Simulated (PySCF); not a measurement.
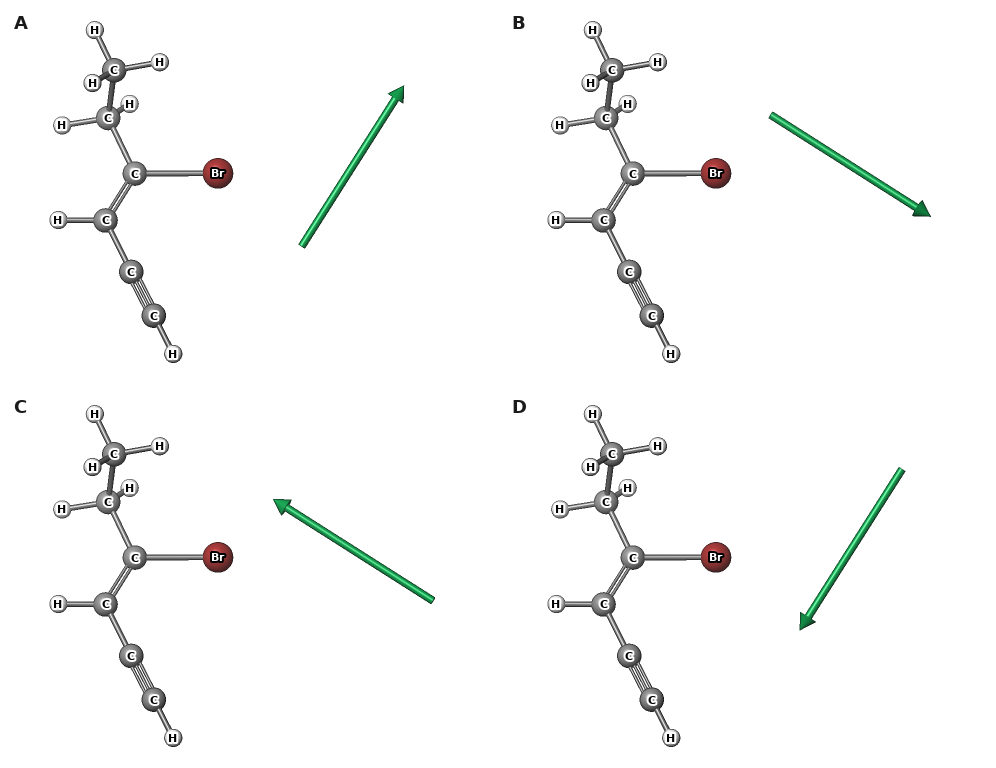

The same molecule four times, each with an arrow. The computed structure is the end point of a GFN2-xTB optimisation. No frequency run is at hand to confirm it as a minimum. Level of theory: B3LYP/pcJ-1 (pcSseg-1 on Br), gas phase (PySCF 2.14.0).

**Which arrow points along the dipole moment, from the negative to the positive end?**

C. The dipole moment is 1.49 D.

The geometry is semi-empirical. Around Br such bond lengths and angles can be off by a tenth of an ångström or more and by several degrees, and values that hang on the shape move with them.

Run time: the PySCF run behind this (14 atoms in its input) took 1.9 min on one thread of Intel Xeon at 2.7 GHz, with a peak memory of 1.2 GiB. The host was shared with other jobs, which can slow a run.
